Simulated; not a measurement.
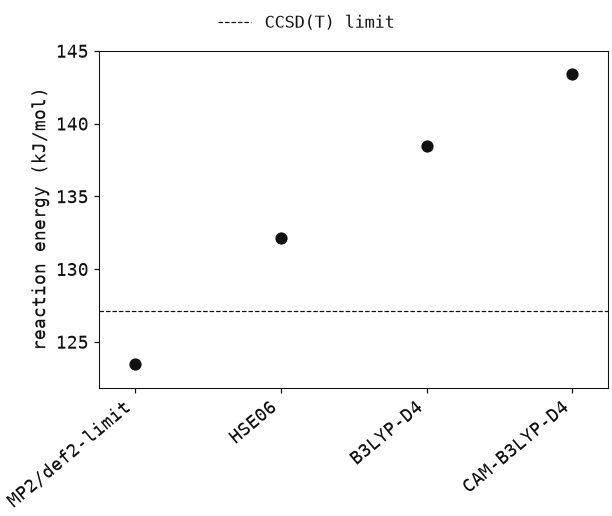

Electronic reaction energy of CH₄BF (CBF) + CH₅B (BC) → C₂H₈B₂ (BCBC) + HF (F) (SMILES in brackets) at several levels (functionals in def2-TZVPP unless a basis is named), isolated molecules at PBE0-D4 triple-zeta geometries, minima by their frequencies, no zero-point or thermal terms. The line is frozen-core CCSD(T) at the basis limit (MP2 extrapolated from triple and quadruple zeta, plus CCSD(T) less MP2 in a smaller set). No dispersion term is added to HSE06. The limit lies 4.5 kJ/mol from CCSD(T)/def2-TZVPP, so the line itself is uncertain by a part of that.

What range do the values span, the line included?

Answer. From 123.4 kJ/mol (MP2/def2-limit) to 143.4 kJ/mol (CAM-B3LYP-D4).

Give the values.

Answer.
```csv
level,kJ/mol,less CCSD(T) limit
MP2/def2-limit,123.4,−3.7
HSE06,132.1,5.0
B3LYP-D4,138.4,11.3
CAM-B3LYP-D4,143.4,16.3
CCSD(T) limit,127.1,0.0
```

Note: one conformer of each flexible molecule.
